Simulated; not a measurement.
# tetragonal PbO monolayer: electron bands

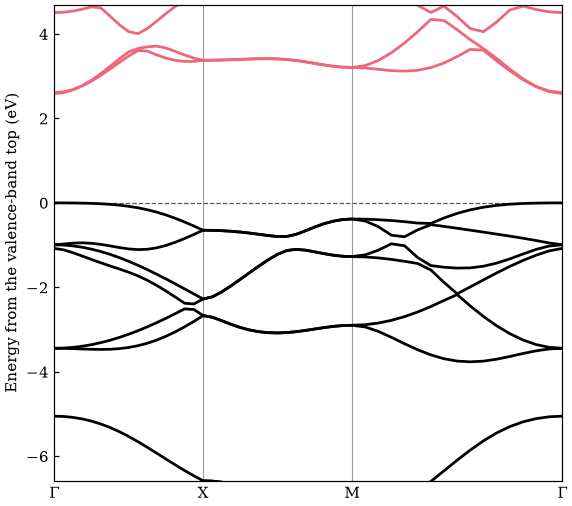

Tetragonal PbO monolayer, with a = 4.014 Å in the plane. The plot shows bands calculated with the PBE functional (a plane-wave cutoff of 420 eV and 12 × 12 × 1 k-points). Zero is the top of the valence band.

Both band edges lie at Γ on this path. The gap is 2.59 eV and direct on this path, to within 0.01 eV. The top valence bands (6 of them) reach down to −3.8 eV. PBE as a rule gives too small a gap, so the measured one is probably larger. Spin–orbit coupling is left out.

| point | highest filled (eV) | lowest empty (eV) | difference (eV) |
| --- | --- | --- | --- |
| Γ | 0.00 | 2.59 | 2.59 |
| X | −0.65 | 3.38 | 4.03 |
| M | −0.38 | 3.21 | 3.59 |

Run time: 28 s on 2 threads of Arm Neoverse V1, shared host (SCF, bands and DOS, PBE-D3(BJ), PbO, 4 atoms, k-mesh 12×12×1, cutoff 420 eV).
